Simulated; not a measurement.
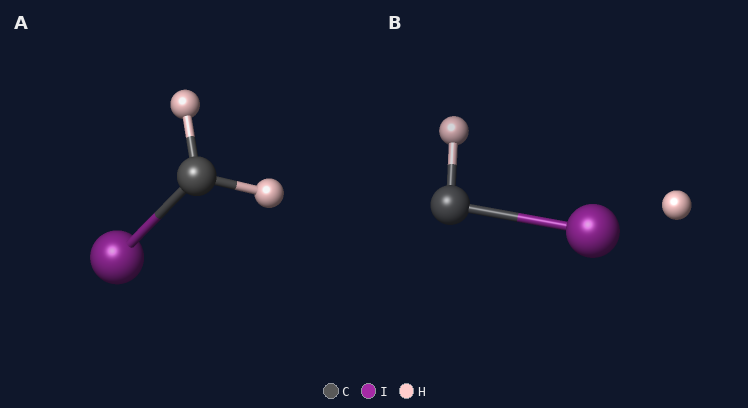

2 stationary structures of one formula. The species has charge −1 and is a spin singlet. Geometries: PBE0-D4/def2-TZVPD. Electronic energies: RHF-CCSD(T) (frozen core)/def2-TZVPPD, without zero-point energy. No frequency run is at hand to confirm each as a minimum.

Rank them by energy, lowest first.

A is lowest (Cs); B lies 3.632 eV above it (C1).

Give E(B) − E(A) in eV at these levels too: B3LYP-D4/def2-TZVPPD; RHF-CCSD(T) (frozen core)/def2-TZVPPD; PBE0-D4/def2-TZVPD; r2SCAN-D4/def2-TZVPPD; PBE-D4/def2-TZVPPD; ωB97M-V/def2-TZVPPD; PBE0-D4/def2-TZVPPD.

| level | E(B) − E(A) (eV) |
| --- | --- |
| B3LYP-D4/def2-TZVPPD | +3.714 |
| RHF-CCSD(T) (frozen core)/def2-TZVPPD | +3.632 |
| PBE0-D4/def2-TZVPD | +3.781 |
| r2SCAN-D4/def2-TZVPPD | +3.631 |
| PBE-D4/def2-TZVPPD | +3.386 |
| ωB97M-V/def2-TZVPPD | +4.070 |
| PBE0-D4/def2-TZVPPD | +3.784 |

Run times: 14 timed runs behind this (inputs of 4 atoms) took 2.9 to 49 s of wall time each (median 6 s), on 2 threads of AMD EPYC 7571. The hosts were shared, and the program was a development build.
